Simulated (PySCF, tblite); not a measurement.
**C6H12BrFSi: geometry, infrared bands and NMR shifts**

What infrared bands and NMR shifts should C6H12BrFSi (`CC[C@@H]1C[C@H](Br)C[Si@H]1F`) show?

The runs use tblite 0.8.0 and PySCF 2.14.0, with density-fitted response routines of our own; the level of theory stands in each step. All values are computed, except where a source is named. Atoms are numbered from 0 throughout.

## (1) The molecule as given

21 atoms, charge 0, multiplicity 1; geometry from: force field or distance geometry start.

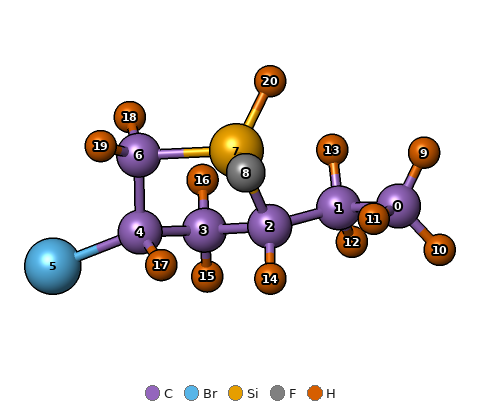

The starting geometry (carbon purple, bromine blue, silicon amber, fluorine grey, hydrogen orange), atoms numbered.

## (2) Relaxing the molecule with GFN2-xTB

Job settings and geometry (Å):

```
{"job": {"kind": "relax", "xc": "GFN2-xTB", "basis": "xTB"}, "charge": 0, "multiplicity": 1}
C     -2.680300    -0.419600     0.184300
C     -1.563400    -0.268100    -0.846400
C     -0.416200     0.396200    -0.136400
C      0.786300     0.615700    -1.068200
C      1.901000     0.987200    -0.069900
Br     3.382900     1.852900    -0.864700
C      2.192000    -0.337500     0.587200
Si     0.421400    -0.732800     1.119300
F      0.107500    -0.209600     2.674500
H     -2.950800    -1.464300     0.388700
H     -3.579700     0.195800    -0.094200
H     -2.318700    -0.000400     1.152500
H     -1.895100     0.209400    -1.764400
H     -1.221900    -1.319900    -1.061400
H     -0.643300     1.386800     0.301500
H      0.590600     1.372500    -1.801600
H      1.029500    -0.340900    -1.568800
H      1.363900     1.585100     0.707000
H      2.526600    -1.075000    -0.183500
H      2.877700    -0.276800     1.449400
H      0.081100    -2.139800     0.894700
```

Command:

```sh
> OMP_NUM_THREADS=1 python probes_run.py task.json out
```

The driver reads the jobs from task.json and runs them one after another.

What it wrote:

```text
step      E/eV     max force
  0    -804.06799    1.692
  1    -804.29325    1.106
  2    -804.40122    0.844
  3    -804.47002    0.619
  4    -804.53947    0.682
  5    -804.58377    0.576
  6    -804.62822    0.493
  7    -804.66200    0.472
  8    -804.69043    0.504
  9    -804.71651    0.429
 10    -804.74309    0.362
 11    -804.76688    0.294
 12    -804.78458    0.373
 13    -804.79742    0.407
 14    -804.81001    0.366
 15    -804.82341    0.288
 16    -804.83548    0.309
 17    -804.84480    0.234
 18    -804.85299    0.184
 19    -804.86132    0.221
 20    -804.86927    0.222
 21    -804.87626    0.227
 22    -804.88259    0.175
 23    -804.88885    0.170
 24    -804.89504    0.172
 25    -804.90014    0.184
 26    -804.90358    0.135
 27    -804.90623    0.106
 28    -804.90879    0.118
 29    -804.91111    0.138
 30    -804.91302    0.115
 31    -804.91458    0.079
 32    -804.91607    0.090
 33    -804.91751    0.093
 34    -804.91879    0.091
 35    -804.91997    0.081
 36    -804.92120    0.080
 37    -804.92251    0.085
 38    -804.92371    0.097
 39    -804.92463    0.068
 40    -804.92531    0.064
 41    -804.92586    0.057
 42    -804.92633    0.059
 43    -804.92672    0.045
 44    -804.92703    0.037
 45    -804.92730    0.036
 46    -804.92757    0.041
 47    -804.92784    0.033
 48    -804.92806    0.034
 49    -804.92822    0.028
 50    -804.92834    0.028
 51    -804.92848    0.025
 52    -804.92863    0.029
 53    -804.92880    0.026
 54    -804.92895    0.030
 55    -804.92910    0.034
 56    -804.92928    0.032
 57    -804.92953    0.043
 58    -804.92986    0.044
 59    -804.93021    0.042
 60    -804.93052    0.038
 61    -804.93080    0.035
 62    -804.93106    0.033
 63    -804.93134    0.035
 64    -804.93165    0.040
 65    -804.93204    0.053
 66    -804.93255    0.071
 67    -804.93311    0.060
 68    -804.93355    0.037
 69    -804.93383    0.032
 70    -804.93408    0.038
 71    -804.93444    0.052
 72    -804.93501    0.052
 73    -804.93574    0.066
 74    -804.93652    0.071
 75    -804.93727    0.075
 76    -804.93806    0.085
 77    -804.93883    0.064
 78    -804.93992    0.070
 79    -804.94054    0.074
 80    -804.94155    0.076
 81    -804.94258    0.069
 82    -804.94388    0.105
 83    -804.94421    0.132
 84    -804.94629    0.095
 85    -804.94786    0.099
 86    -804.95114    0.089
 87    -804.95321    0.099
 88    -804.95642    0.135
 89    -804.96043    0.159
 90    -804.96484    0.147
 91    -804.96744    0.280
 92    -804.97061    0.255
 93    -804.97530    0.148
 94    -804.98141    0.207
 95    -804.98518    0.112
 96    -804.99089    0.117
 97    -804.99542    0.131
 98    -804.99784    0.120
 99    -805.00149    0.105
100    -805.00552    0.141
101    -805.00760    0.119
102    -805.00941    0.091
103    -805.01139    0.089
104    -805.01297    0.081
105    -805.01441    0.075
106    -805.01572    0.074
107    -805.01690    0.079
108    -805.01801    0.065
109    -805.01901    0.075
110    -805.02001    0.074
111    -805.02088    0.077
112    -805.02200    0.056
113    -805.02288    0.073
114    -805.02460    0.093
115    -805.02626    0.095
116    -805.02807    0.080
117    -805.02958    0.075
118    -805.03104    0.099
119    -805.03227    0.128
120    -805.03376    0.084
121    -805.03522    0.051
122    -805.03610    0.060
123    -805.03732    0.057
124    -805.03793    0.044
125    -805.03820    0.037
126    -805.03834    0.027
127    -805.03853    0.033
128    -805.03874    0.034
129    -805.03888    0.028
130    -805.03898    0.023
131    -805.03907    0.025
132    -805.03917    0.023
133    -805.03925    0.018
134    -805.03930    0.016
135    -805.03933    0.013
136    -805.03936    0.015
137    -805.03941    0.014
138    -805.03944    0.013
139    -805.03947    0.012
140    -805.03948    0.009
```

Along the way: (not every step is listed)

```
step  energy from step 0 (eV)  largest force (eV/Å)
   0                   0.0000                1.6920
   1                  -0.2253                1.1057
   2                  -0.3332                0.8444
   3                  -0.4020                0.6186
   4                  -0.4715                0.6822
   5                  -0.5158                0.5762
   6                  -0.5602                0.4926
   7                  -0.5940                0.4723
   8                  -0.6224                0.5044
  20                  -0.8013                0.2222
  32                  -0.8481                0.0905
  44                  -0.8590                0.0371
  56                  -0.8613                0.0319
  68                  -0.8656                0.0366
  80                  -0.8736                0.0762
  92                  -0.9026                0.2554
 104                  -0.9450                0.0808
 116                  -0.9601                0.0800
 128                  -0.9707                0.0344
 135                  -0.9713                0.0135
 136                  -0.9714                0.0147
 137                  -0.9714                0.0142
 138                  -0.9715                0.0127
 139                  -0.9715                0.0122
 140                  -0.9715                0.0094
```

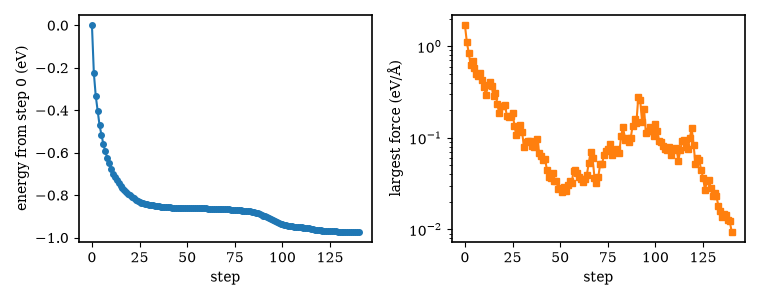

Energy and force, step by step.

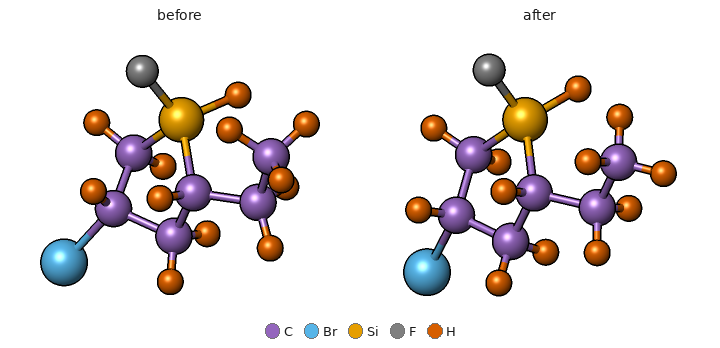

The geometry before (left) and after (right).

Distances of close pairs at the start and the end, largest changes first:

```
  bond  before (Å)  after (Å)  change (Å)
C4–Br5       1.891      1.977      +0.085
Si7–F8       1.671      1.618      -0.052
C0–H10       1.125      1.087      -0.037
C1–H13       1.127      1.092      -0.034
C0–H11       1.115      1.088      -0.028
C6–H18       1.118      1.091      -0.027
C4–H17       1.118      1.092      -0.026
 C1–C2       1.504      1.528      +0.024
```

The end geometry stands in the next job.

## (3) Vibrational analysis with GFN2-xTB

Job settings and geometry (Å):

```
{"job": {"kind": "ir", "xc": "GFN2-xTB", "basis": "xTB"}, "charge": 0, "multiplicity": 1}
C     -2.781996    -0.484839     0.126876
C     -1.617801    -0.176419    -0.804428
C     -0.406037     0.351920    -0.038490
C      0.729917     0.767706    -0.986951
C      1.989881     0.918807    -0.149134
Br     3.542840     1.311560    -1.307381
C      2.204909    -0.346791     0.666762
Si     0.440714    -0.854298     1.174397
F      0.138677    -0.427387     2.705723
H     -2.495322    -1.238561     0.857757
H     -3.635479    -0.854324    -0.436538
H     -3.086658     0.410234     0.664762
H     -1.932773     0.568516    -1.540397
H     -1.337626    -1.079735    -1.351220
H     -0.726482     1.241417     0.517805
H      0.495304     1.692401    -1.518401
H      0.884597    -0.017055    -1.732235
H      1.907195     1.789745     0.504575
H      2.658574    -1.116085     0.040977
H      2.884854    -0.169643     1.498571
H      0.133793    -2.270226     1.106499
```

What it wrote:

```text
mode    cm-1     km/mol
  1      61.1      3.67
  2      76.3      1.65
  3      97.7      0.78
  4     145.6     13.17
  5     152.9      1.38
  6     177.9      2.19
  7     213.2      2.68
  8     236.0      2.28
  9     266.2      7.09
 10     322.7      2.36
 11     381.1     16.85
 12     426.9      0.16
 13     476.2      5.32
 14     590.3    105.76
 15     628.5     73.89
 16     661.6     59.81
 17     665.1     32.43
 18     755.8     49.98
 19     775.1     77.54
 20     830.5    266.57
 21     838.4      5.78
 22     921.5      2.70
 23     961.7     12.42
 24     968.7     10.11
 25    1037.4      1.69
 26    1059.9      6.43
 27    1075.5     12.74
 28    1107.5     37.28
 29    1118.1      4.36
 30    1146.8     10.92
 31    1177.3     15.70
 32    1219.7     13.84
 33    1233.2     13.96
 34    1244.6     23.74
 35    1268.5     35.97
 36    1289.5     13.93
 37    1302.7      7.87
 38    1328.6      3.89
 39    1347.3      6.18
 40    1418.0      3.64
 41    1471.2      3.85
 42    1496.3      0.53
 43    1499.2      3.28
 44    1501.3      1.55
 45    1504.9      0.93
 46    2375.0    268.06
 47    2910.3     23.89
 48    2953.0      3.93
 49    2955.6     34.44
 50    2967.4     27.03
 51    2975.5     37.16
 52    2982.7     42.00
 53    2989.9     27.29
 54    3011.8      9.51
 55    3026.3     50.22
 56    3034.8     40.14
 57    3039.8     29.27
```

Which atoms move in the most intense modes:

```
cm⁻¹  km/mol                                 atoms
 590   105.8                              H20 86 %
 628    73.9                              H20 67 %
 662    59.8           C2 26 %, Si7 24 %, H20 11 %
 756    50.0  C6 23 %, F8 19 %, H18 18 %, Si7 14 %
 775    77.5           C6 36 %, H19 33 %, Si7 13 %
 830   266.6            Si7 42 %, F8 32 %, C6 11 %
2375   268.1                              H20 97 %
3026    50.2                               H9 84 %
```

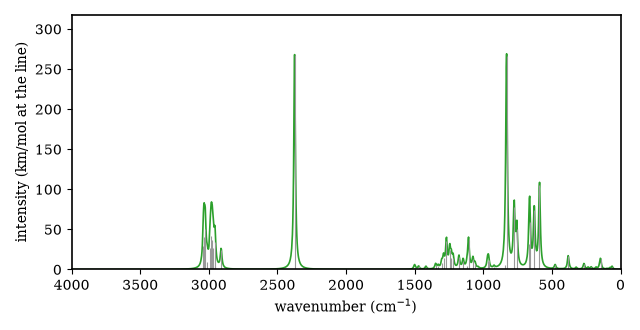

The infrared spectrum from these modes, unscaled. Lines are broadened to a width of 14 cm⁻¹ (Lorentzian).

## (4) Nuclear shieldings: PBE0/pcSseg-1

Same as in step 3 but for these lines:

```diff
@@ -1,2 +1,2 @@
-{"job": {"kind": "ir", "xc": "GFN2-xTB", "basis": "xTB"}, "charge": 0, "multiplicity": 1}
+{"job": {"kind": "nmr", "xc": "PBE0", "basis": "pcSseg-1"}, "charge": 0, "multiplicity": 1}
 C     -2.781996    -0.484839     0.126876
```

Level: GIAO PBE0/pcSseg-1 NMR shielding, non-relativistic, gas phase.

What it wrote:

```text
coarse grid: 79792 points
cycle   1  E = -3198.2168912571  dE = -3.186e-01  |g| = 9.271e-01  |ddm| = 4.151e+00
cycle   2  E = -3198.1690620775  dE =  4.783e-02  |g| = 9.414e-01  |ddm| = 1.242e+00
cycle   3  E = -3198.3037374502  dE = -1.347e-01  |g| = 2.168e-01  |ddm| = 8.601e-01
cycle   4  E = -3198.3097831871  dE = -6.046e-03  |g| = 5.352e-02  |ddm| = 1.683e-01
cycle   5  E = -3198.3102819945  dE = -4.988e-04  |g| = 1.307e-02  |ddm| = 5.249e-02
cycle   6  E = -3198.3103224630  dE = -4.047e-05  |g| = 3.077e-03  |ddm| = 1.677e-02
cycle   7  E = -3198.3103247010  dE = -2.238e-06  |g| = 1.174e-03  |ddm| = 4.325e-03
final grid: 168320 points
cycle   8  E = -3198.3103156542  dE =  2.590e-07  |g| = 1.718e-03  |ddm| = 3.536e-03
cycle   9  E = -3198.3103146689  dE =  9.853e-07  |g| = 2.622e-03  |ddm| = 4.011e-03
cycle  10  E = -3198.3103163507  dE = -1.682e-06  |g| = 1.612e-04  |ddm| = 2.556e-03
cycle  11  E = -3198.3103163573  dE = -6.585e-09  |g| = 1.659e-05  |ddm| = 1.527e-04
cycle  12  E = -3198.3103163573  dE = -4.093e-11  |g| = 6.815e-06  |ddm| = 1.951e-05
converged SCF energy = -3198.3103163573

GIAO shielding tensors (ppm)
atom      isotropic    diamagn.    paramagn.     s11        s22        s33       span
  0 C      168.540     246.383     -77.844    156.203    162.024    187.392     31.189
  1 C      158.928     245.345     -86.417    145.855    157.818    173.110     27.254
  2 C      148.262     256.471    -108.209    128.391    154.588    161.807     33.416
  3 C      136.159     248.432    -112.273    101.698    136.321    170.459     68.761
  4 C      122.955     246.162    -123.206     82.750    122.174    163.942     81.192
  5 Br    2058.762    3121.537   -1062.775   1508.631   1676.888   2990.766   1482.135
  6 C      155.432     255.663    -100.231    138.411    149.025    178.861     40.450
  7 Si     313.045     878.498    -565.452    270.031    315.190    353.915     83.884
  8 F      369.916     468.305     -98.389    357.464    364.239    388.046     30.583
  9 H       30.675      29.707       0.968     25.979     30.552     35.493      9.514
 10 H       30.325      27.161       3.164     25.455     27.129     38.391     12.935
 11 H       30.597      29.330       1.267     26.498     28.691     36.603     10.105
 12 H       29.968      30.917      -0.949     24.170     30.153     35.581     11.411
 13 H       30.513      31.645      -1.133     25.970     30.397     35.171      9.202
 14 H       30.549      34.748      -4.199     26.553     30.519     34.574      8.020
 15 H       29.162      31.507      -2.345     23.574     30.553     33.360      9.786
 16 H       30.245      32.121      -1.876     25.126     32.345     33.264      8.138
 17 H       27.469      30.548      -3.079     22.113     28.579     31.716      9.603
 18 H       30.584      30.788      -0.204     25.374     30.908     35.470     10.095
 19 H       29.811      29.391       0.420     25.301     28.334     35.800     10.499
 20 H       26.428      29.574      -3.146     23.831     24.308     31.144      7.313
```

Wall time 3.3 min (1 thread of Intel Xeon at 2.50GHz, shared host); peak memory 1.1 GiB.

Shifts follow as δ = σ(reference) − σ, with reference shieldings (ppm) from runs at the same level and on the same kind of geometry: 1H TMS 31.72, 13C TMS 186.9, 29Si TMS 349.2, 19F CFCl3 170.9, 79Br HBr 2622. The references are single molecules in the gas phase, so shifts against H2O, NH3, PH3, H3PO4 or CFCl3 are not on the usual liquid scales and can be off by tens of ppm. Atoms listed in one row are averaged.

```
       atoms                                                   environment  σ (ppm)  δ (ppm)  δ scaled to CDCl3
          C4                                           sp3 CH bonded to Br    123.0     64.0               45.7
          C3                                             sp3 CH2 in a ring    136.2     50.8               47.6
          C2                                           sp3 CH bonded to Si    148.3     38.7               35.8
          C6                                          sp3 CH2 bonded to Si    155.4     31.5               28.8
          C1                                                       sp3 CH2    158.9     28.0               25.4
          C0                                                 methyl carbon    168.5     18.4               16.0
         H20  hydrogen on a silicon bonded to 2 C, F, in a 5-membered ring    26.43     5.29                  –
         H17                            hydrogen on an sp3 CH bonded to Br    27.47     4.25               4.11
         H15                              hydrogen on an sp3 CH2 in a ring    29.16     2.55               2.51
         H19                           hydrogen on an sp3 CH2 bonded to Si    29.81     1.91               1.90
         H12                                        hydrogen on an sp3 CH2    29.97     1.75               1.75
         H16                              hydrogen on an sp3 CH2 in a ring    30.25     1.47               1.49
         H13                                        hydrogen on an sp3 CH2    30.51     1.20               1.24
H9, H10, H11                                   hydrogen on a methyl carbon    30.53     1.18               1.22
         H14                            hydrogen on an sp3 CH bonded to Si    30.55     1.17               1.21
         H18                           hydrogen on an sp3 CH2 bonded to Si    30.58     1.13               1.17
         Br5                                           bromine bonded to C     2059      563                  –
         Si7             silicon bonded to 2 C, F, H, in a 5-membered ring    313.0     36.1                  –
          F8                                         fluorine bonded to Si    369.9   -199.0                  –
```

The scaled column applies a straight-line fit of computed shieldings to shifts measured in CDCl3, with any fitted terms for Cl, Br or S neighbours, and one for carbons that bear F (root-mean-square error 0.16 ppm for H, 1.9 ppm for C).

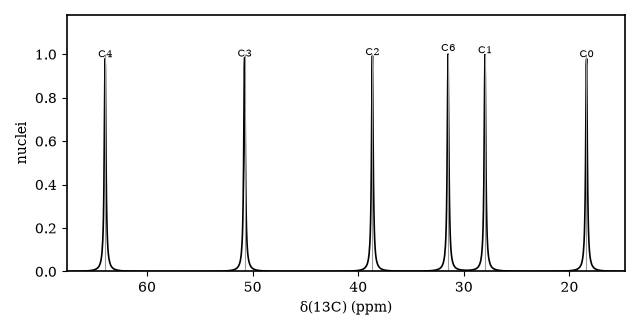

13C lines at the computed shifts, without couplings. Lines are broadened to a width of 0.18 ppm (Lorentzian).

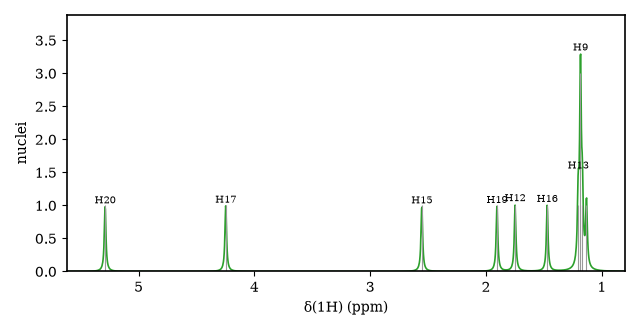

1H lines at the computed shifts, without couplings. Lines are broadened to a width of 0.02 ppm (Lorentzian).

Charges from the same density, by scheme (e):

```
atoms  Mulliken    IAO  Hirshfeld  ESP fit
   C0     -0.26  -0.41      -0.12    -0.33
   C1     -0.21  -0.24      -0.07     0.01
   C2     -0.62  -0.40      -0.11     0.15
   C3     -0.08  -0.25      -0.08    -0.40
   C4     -0.27  -0.11       0.00    -0.16
  Br5     -0.14  -0.11      -0.07    -0.13
   C6     -0.47  -0.57      -0.17    -0.50
  Si7      1.10   1.19       0.45     0.77
   F8     -0.42  -0.53      -0.21    -0.37
```

Hirshfeld charges:

C0 -0.12; C1 -0.07; C2 -0.11; C3 -0.08; C4 0.00; Br5 -0.07; C6 -0.17; Si7 0.45; F8 -0.21; H9 0.04; H10 0.04; H11 0.04; H12 0.04; H13 0.04; H14 0.04; H15 0.04; H16 0.04; H17 0.04; H18 0.04; H19 0.05; H20 -0.07

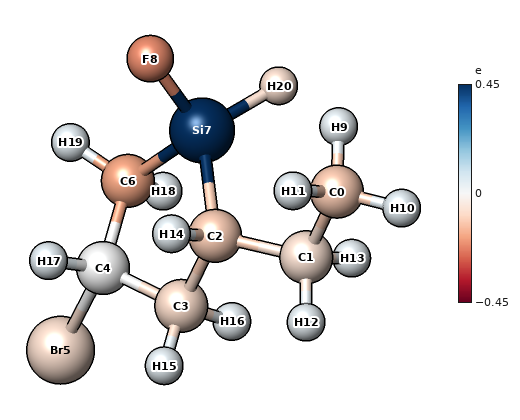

Hirshfeld charges, as colours on the atoms.

Mayer bond orders: C0–C1 1.06, C1–C2 1.02, C2–C3 0.99, C3–C4 0.97, C4–Br5 1.01, C4–C6 1.00, C6–Si7 0.87, Si7–F8 0.95, Si7–C2 0.86.

Ring of atoms C2, C3, C4, C6, Si7: NICS(0) -4.2, NICS(1) -3.7, NICS(1)zz 0.1 ppm (means of both faces).

## (5) Summary of results

| quantity | value |
| --- | --- |
| strongest single infrared mode (GFN2-xTB) | 2375 cm⁻¹, 268 km/mol |
| zero-point energy (GFN2-xTB) | 105.4 kcal/mol |
| 13C shifts against TMS (PBE0/pcSseg-1) | 64.0, 50.8, 38.7, 31.5, 28.0, 18.4 ppm |
| 1H shifts against TMS (PBE0/pcSseg-1, means over atoms taken as alike) | 5.29, 4.25, 2.55, 1.91, 1.75, 1.47, 1.20, 1.18, 1.17, 1.13 ppm |
| 79Br shifts against HBr (PBE0/pcSseg-1) | 563 ppm |
| 29Si shifts against TMS (PBE0/pcSseg-1) | 36.1 ppm |
| 19F shifts against CFCl3 (PBE0/pcSseg-1) | -199.0 ppm |

What this shows: The optimisation took 140 steps and gained 0.971 eV; among the close pairs (by a distance rule), C4–Br5 changed most, from 1.891 to 1.977 Å. All 57 modes are real, so the xTB geometry is a minimum. The strongest single mode, at 2375 cm⁻¹, moves mainly H20. GFN2-xTB is a fitted tight-binding method: band positions and strengths are rough. Its intensities can rank the bands wrongly. C4 stands next to heavy halogen, whose spin-orbit shielding this run leaves out, so the computed shift lies too far downfield, most of all for carbon beside Br or I. At PBE0/pcSseg-1: The widest tensor belongs to Br5: span 1482 ppm, with a paramagnetic part of -1063 ppm. Spin-orbit coupling is left out, which matters for shieldings and couplings at and beside the heavy atoms.
